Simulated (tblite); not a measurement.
Geometry relaxation, with input and output: C$_{7}$H$_{16}$OSi (part 1 of 2)

The run: geometry relaxation of C$_{7}$H$_{16}$OSi. Method and program: GFN2-xTB geometry optimisation, gas phase (tblite 0.8.0).

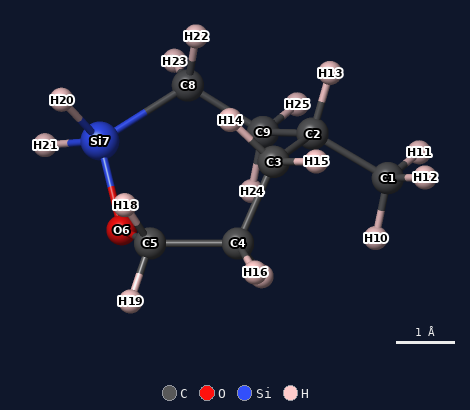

The input geometry (ball-and-stick view, seen at a tilt; atoms are numbered from 1 in the order of the input). Bond lengths as drawn: C–C 1.53 to 1.55 Å, C–H 1.08 to 1.12 Å, C–O 1.43 Å, C–Si 1.88 Å, H–Si 1.48 to 1.49 Å and O–Si 1.67 Å.

### Input file
```
{"job": {"xc": "GFN2-xTB", "basis": "xTB", "kind": "relax"}, "charge": 0, "multiplicity": 1}
C      2.349300    -1.181300    -0.284600
C      1.298100    -0.353500     0.484200
C      0.023200    -1.174900     0.728200
C     -0.837800    -1.468100    -0.525400
C     -2.133900    -0.662600    -0.581000
O     -1.917400     0.652300    -1.086000
Si    -1.636500     1.915100    -0.034300
C      0.152900     1.966100     0.544100
C      1.127500     1.015400    -0.176500
H      2.018300    -1.369400    -1.309000
H      3.295700    -0.650300    -0.325800
H      2.515200    -2.147200     0.203000
H      1.729500    -0.176400     1.498700
H     -0.588500    -0.690000     1.497700
H      0.308100    -2.124700     1.167200
H     -1.126000    -2.532700    -0.455200
H     -0.259900    -1.339800    -1.434800
H     -2.675800    -0.672200     0.366800
H     -2.795900    -1.144700    -1.308400
H     -2.529100     1.769200     1.148500
H     -1.973700     3.189100    -0.713200
H      0.191600     1.801400     1.624100
H      0.495600     2.998300     0.387700
H      0.850200     0.892300    -1.236100
H      2.108100     1.512500    -0.170700
```

The first line tells a small driver script what to run in tblite; the rest is the geometry in Å.

Launched with:
```bash
OMP_NUM_THREADS=1 python <driver script> task.json out
```

### Log
```
step      E/eV     max force
  0    -788.91036    1.381
  1    -788.98673    0.711
  2    -789.01516    0.407
  3    -789.03697    0.453
  4    -789.05049    0.341
  5    -789.06343    0.302
  6    -789.07687    0.360
  7    -789.08991    0.313
  8    -789.10072    0.239
  9    -789.10906    0.214
 10    -789.11588    0.198
 11    -789.12234    0.259
 12    -789.12770    0.229
 13    -789.13155    0.128
 14    -789.13488    0.136
 15    -789.13867    0.180
 16    -789.14297    0.233
 17    -789.14702    0.193
 18    -789.15032    0.120
 19    -789.15317    0.114
 20    -789.15584    0.119
 21    -789.15830    0.128
 22    -789.16045    0.097
 23    -789.16231    0.095
 24    -789.16404    0.098
 25    -789.16546    0.099
 26    -789.16634    0.069
 27    -789.16687    0.057
 28    -789.16741    0.056
 29    -789.16817    0.068
 30    -789.16907    0.078
 31    -789.16981    0.055
 32    -789.17024    0.035
 33    -789.17050    0.037
 34    -789.17074    0.038
 35    -789.17100    0.037
 36    -789.17128    0.033
 37    -789.17160    0.044
 38    -789.17199    0.045
 39    -789.17242    0.054
 40    -789.17280    0.050
 41    -789.17311    0.041
 42    -789.17337    0.034
 43    -789.17360    0.037
 44    -789.17381    0.035
 45    -789.17401    0.030
 46    -789.17421    0.034
 47    -789.17444    0.047
 48    -789.17471    0.042
 49    -789.17500    0.042
 50    -789.17530    0.045
 51    -789.17556    0.035
 52    -789.17580    0.035
 53    -789.17602    0.035
 54    -789.17624    0.034
 55    -789.17644    0.034
 56    -789.17665    0.034
 57    -789.17687    0.032
 58    -789.17710    0.031
 59    -789.17730    0.028
 60    -789.17746    0.026
 61    -789.17758    0.025
 62    -789.17772    0.026
 63    -789.17789    0.034
 64    -789.17807    0.028
 65    -789.17822    0.026
 66    -789.17834    0.025
 67    -789.17845    0.025
 68    -789.17861    0.032
 69    -789.17881    0.027
 70    -789.17902    0.031
 71    -789.17921    0.029
 72    -789.17938    0.026
 73    -789.17954    0.024
 74    -789.17968    0.022
 75    -789.17981    0.023
 76    -789.17994    0.022
 77    -789.18005    0.021
 78    -789.18016    0.018
 79    -789.18026    0.020
 80    -789.18038    0.023
 81    -789.18053    0.027
 82    -789.18068    0.027
 83    -789.18084    0.026
 84    -789.18099    0.022
 85    -789.18111    0.022
 86    -789.18119    0.020
 87    -789.18125    0.017
 88    -789.18131    0.016
 89    -789.18138    0.023
 90    -789.18147    0.023
 91    -789.18155    0.019
 92    -789.18161    0.015
 93    -789.18168    0.019
 94    -789.18176    0.027
 95    -789.18184    0.020
 96    -789.18192    0.018
 97    -789.18198    0.018
 98    -789.18205    0.019
 99    -789.18210    0.016
100    -789.18214    0.012
101    -789.18217    0.014
102    -789.18219    0.015
103    -789.18222    0.012
104    -789.18224    0.009
105    -789.18226    0.009
106    -789.18227    0.010
107    -789.18229    0.011
108    -789.18230    0.008
109    -789.18231    0.005
110    -789.18231    0.005
111    -789.18232    0.007
112    -789.18232    0.006
113    -789.18233    0.005
114    -789.18233    0.005
115    -789.18234    0.006
116    -789.18235    0.008
117    -789.18235    0.006
118    -789.18236    0.005
119    -789.18236    0.004
120    -789.18237    0.005
121    -789.18237    0.004
122    -789.18237    0.003
123    -789.18237    0.003
124    -789.18238    0.004
125    -789.18238    0.004
126    -789.18238    0.003
```

### Trajectory as extended XYZ (Å, eV, eV/Å), 12 frames, from step=0 to step=126
```
25
Properties=species:S:1:pos:R:3:forces:R:3 step=0 energy=-788.91036
C     2.3493   -1.1813   -0.2846   -0.3620  -0.0570  -0.0090
C     1.2981   -0.3535    0.4842    0.5850  -0.2030   0.6100
C     0.0232   -1.1749    0.7282   -0.2530   0.3540  -0.3330
C    -0.8378   -1.4681   -0.5254   -0.0850  -0.5480   0.9600
C    -2.1339   -0.6626   -0.5810    0.1300   0.1610  -1.0890
O    -1.9174    0.6523   -1.0860   -0.1270   0.4160   1.3110
Si   -1.6365    1.9151   -0.0343   -0.8330  -0.3450  -0.5400
C     0.1529    1.9661    0.5441    0.3650   0.1280   0.0560
C     1.1275    1.0154   -0.1765    0.0350   0.2250  -0.1350
H     2.0183   -1.3694   -1.3090    0.0680   0.0230   0.1500
H     3.2957   -0.6503   -0.3258    0.0100   0.0300   0.0000
H     2.5152   -2.1472    0.2030   -0.0490   0.2170  -0.0780
H     1.7295   -0.1764    1.4987   -0.1910  -0.0110  -0.4090
H    -0.5885   -0.6900    1.4977   -0.0150   0.1610  -0.2420
H     0.3081   -2.1247    1.1672    0.2730  -0.2030   0.0370
H    -1.1260   -2.5327   -0.4552    0.0150   0.3360  -0.2230
H    -0.2599   -1.3398   -1.4348   -0.0780   0.1510  -0.0540
H    -2.6758   -0.6722    0.3668    0.2530   0.1940   0.1460
H    -2.7959   -1.1447   -1.3084   -0.0600   0.0180  -0.1590
H    -2.5291    1.7692    1.1485    0.1450  -0.0170  -0.2360
H    -1.9737    3.1891   -0.7132    0.0140  -0.5500  -0.0800
H     0.1916    1.8014    1.6241    0.2240  -0.0370  -0.0820
H     0.4956    2.9983    0.3877    0.0600  -0.2430   0.0930
H     0.8502    0.8923   -1.2361   -0.0840   0.0440   0.3590
H     2.1081    1.5125   -0.1707   -0.0390  -0.2430  -0.0520
25
Properties=species:S:1:pos:R:3:forces:R:3 step=11 energy=-789.12234
C     2.3328   -1.1723   -0.2788    0.0060   0.0070  -0.0080
C     1.3076   -0.3506    0.5006   -0.0830   0.0460  -0.0300
C     0.0136   -1.1480    0.7177    0.0110  -0.0170   0.0480
C    -0.8355   -1.4683   -0.5220    0.0210   0.0390  -0.0100
C    -2.1333   -0.6601   -0.6135    0.0020  -0.1830   0.0350
O    -1.9508    0.6712   -0.9862    0.0090  -0.0750   0.0750
Si   -1.6489    1.9037    0.0191    0.1960   0.0560   0.1600
C     0.1881    1.9710    0.5820   -0.0720  -0.0110  -0.0190
C     1.1303    1.0141   -0.1686   -0.0610   0.0350   0.0390
H     1.9940   -1.3537   -1.2951    0.0010  -0.0220  -0.0240
H     3.2808   -0.6412   -0.3292    0.0120  -0.0150  -0.0060
H     2.5009   -2.1306    0.2055    0.0190  -0.0360  -0.0030
H     1.7207   -0.1730    1.5019    0.0100   0.0110   0.0210
H    -0.6050   -0.6198    1.4464   -0.0350   0.0240  -0.0220
H     0.3259   -2.0855    1.1861   -0.1170  -0.0320   0.0180
H    -1.1363   -2.5190   -0.4957    0.0850   0.0310  -0.0190
H    -0.2595   -1.3075   -1.4349   -0.0450   0.0050   0.0380
H    -2.6574   -0.7150    0.3538    0.0230   0.0000  -0.1360
H    -2.7783   -1.1040   -1.3777   -0.0390  -0.0570  -0.0520
H    -2.5366    1.7839    1.1906    0.0950   0.0690  -0.0060
H    -2.0104    3.0077   -0.8575    0.0280   0.0350  -0.0220
H     0.2880    1.7895    1.6569    0.0080   0.0500  -0.0910
H     0.5440    2.9910    0.4153   -0.0330  -0.0450   0.0570
H     0.7864    0.8796   -1.1968   -0.0040   0.0240   0.0400
H     2.1281    1.4611   -0.2108   -0.0360   0.0600  -0.0810
25
Properties=species:S:1:pos:R:3:forces:R:3 step=22 energy=-789.16045
C     2.3186   -1.1745   -0.2782   -0.0170   0.0070  -0.0120
C     1.2965   -0.3432    0.4996    0.0020  -0.0090   0.0260
C    -0.0086   -1.1253    0.7214   -0.0140   0.0040   0.0200
C    -0.8207   -1.4790   -0.5320    0.0350   0.0290  -0.0190
C    -2.1399   -0.7153   -0.6250   -0.0080   0.0200  -0.0290
O    -1.9641    0.6394   -0.9121   -0.0200   0.0300   0.0770
Si   -1.6246    1.8932    0.0560    0.0750   0.0100   0.0040
C     0.2049    1.9844    0.6076    0.0710  -0.0570  -0.0330
C     1.1141    1.0229   -0.1724    0.0040  -0.0410  -0.0220
H     1.9812   -1.3597   -1.2944   -0.0180  -0.0140  -0.0240
H     3.2674   -0.6456   -0.3341    0.0150  -0.0020   0.0110
H     2.4908   -2.1344    0.2048   -0.0280   0.0190   0.0150
H     1.7159   -0.1630    1.4986   -0.0080   0.0050   0.0100
H    -0.6447   -0.5557    1.4019   -0.0020   0.0420   0.0090
H     0.2494   -2.0528    1.2371    0.0550   0.0090   0.0470
H    -1.0531   -2.5468   -0.5394    0.0010   0.0610   0.0030
H    -0.2495   -1.2600   -1.4312    0.0520   0.0030  -0.0700
H    -2.7006   -0.8230    0.3108   -0.0320  -0.0490   0.0050
H    -2.7456   -1.1216   -1.4426   -0.0120  -0.0530  -0.0060
H    -2.4576    1.8858    1.2638   -0.0590  -0.0040   0.0240
H    -1.9570    2.9458   -0.8943    0.0030   0.0460   0.0130
H     0.3322    1.7978    1.6770   -0.0290   0.0150  -0.0360
H     0.5605    3.0051    0.4460   -0.0450  -0.0520  -0.0020
H     0.7153    0.8801   -1.1781    0.0250   0.0140  -0.0260
H     2.1083    1.4695   -0.2816   -0.0470  -0.0310   0.0160
25
Properties=species:S:1:pos:R:3:forces:R:3 step=34 energy=-789.17074
C     2.3107   -1.1839   -0.2757    0.0090  -0.0110  -0.0040
C     1.2988   -0.3409    0.5002    0.0080  -0.0160  -0.0030
C    -0.0131   -1.1049    0.7274   -0.0010   0.0000   0.0030
C    -0.8028   -1.4616   -0.5388   -0.0060   0.0100  -0.0110
C    -2.1426   -0.7321   -0.6314   -0.0100  -0.0040   0.0070
O    -2.0134    0.6374   -0.8663    0.0110  -0.0050  -0.0060
Si   -1.6281    1.8920    0.0810   -0.0260   0.0080   0.0100
C     0.2100    1.9712    0.5996   -0.0200   0.0040   0.0010
C     1.1152    1.0152   -0.1851    0.0090  -0.0110  -0.0070
H     1.9704   -1.3699   -1.2915   -0.0010  -0.0100   0.0020
H     3.2647   -0.6638   -0.3334    0.0050  -0.0190   0.0080
H     2.4708   -2.1427    0.2126   -0.0040   0.0020   0.0070
H     1.7206   -0.1504    1.4957    0.0120  -0.0030   0.0100
H    -0.6511   -0.5125    1.3868    0.0010   0.0160   0.0010
H     0.2299   -2.0235    1.2675    0.0140   0.0090   0.0040
H    -1.0165   -2.5318   -0.5569    0.0100   0.0010  -0.0120
H    -0.2266   -1.2266   -1.4331   -0.0020   0.0210   0.0000
H    -2.7158   -0.9010    0.2894   -0.0150   0.0130  -0.0080
H    -2.7187   -1.1350   -1.4730   -0.0050  -0.0020  -0.0010
H    -2.4657    1.9220    1.2911    0.0320  -0.0080  -0.0190
H    -1.9363    2.9545   -0.8707   -0.0240  -0.0200   0.0180
H     0.3459    1.7871    1.6669    0.0020   0.0050   0.0120
H     0.5572    2.9921    0.4354   -0.0070   0.0170  -0.0080
H     0.7192    0.8710   -1.1914   -0.0150  -0.0020  -0.0160
H     2.1064    1.4625   -0.2973    0.0240   0.0080   0.0130
25
Properties=species:S:1:pos:R:3:forces:R:3 step=45 energy=-789.17401
C     2.3106   -1.2026   -0.2699   -0.0010  -0.0030  -0.0030
C     1.3081   -0.3418    0.4991   -0.0100   0.0170   0.0010
C    -0.0122   -1.0896    0.7291   -0.0090   0.0000   0.0020
C    -0.7973   -1.4439   -0.5416    0.0010   0.0040  -0.0060
C    -2.1494   -0.7365   -0.6345    0.0020  -0.0030   0.0030
O    -2.0328    0.6354   -0.8630   -0.0050  -0.0040   0.0080
Si   -1.6370    1.8829    0.0892    0.0100  -0.0060   0.0020
C     0.2086    1.9680    0.5896   -0.0080   0.0090  -0.0070
C     1.1254    1.0141   -0.1880   -0.0050   0.0240  -0.0170
H     1.9726   -1.3943   -1.2848   -0.0170   0.0010  -0.0120
H     3.2742   -0.7013   -0.3281    0.0050   0.0100   0.0110
H     2.4525   -2.1592    0.2277    0.0030  -0.0100   0.0120
H     1.7347   -0.1498    1.4924   -0.0050  -0.0040   0.0130
H    -0.6438   -0.4831    1.3815   -0.0150   0.0030  -0.0050
H     0.2204   -2.0050    1.2787   -0.0120  -0.0100  -0.0050
H    -0.9844   -2.5184   -0.5804    0.0000   0.0090  -0.0070
H    -0.2273   -1.1762   -1.4307    0.0100  -0.0050  -0.0030
H    -2.7323   -0.9135    0.2784    0.0180  -0.0020   0.0110
H    -2.7134   -1.1424   -1.4833    0.0020   0.0010   0.0040
H    -2.4535    1.9078    1.3127    0.0180  -0.0220   0.0000
H    -1.9806    2.9484   -0.8461    0.0050  -0.0070   0.0100
H     0.3507    1.7955    1.6589   -0.0010   0.0150  -0.0120
H     0.5431    2.9919    0.4140    0.0120  -0.0070  -0.0030
H     0.7372    0.8706   -1.1974   -0.0190  -0.0090  -0.0180
H     2.1149    1.4673   -0.2941    0.0210   0.0000   0.0220
```

Cost: the GFN2-xTB geometry optimisation behind this (25 atoms in its input) needed 1.8 s of wall time on one thread of Arm Neoverse N1. The host was shared with other jobs, which can slow a run.
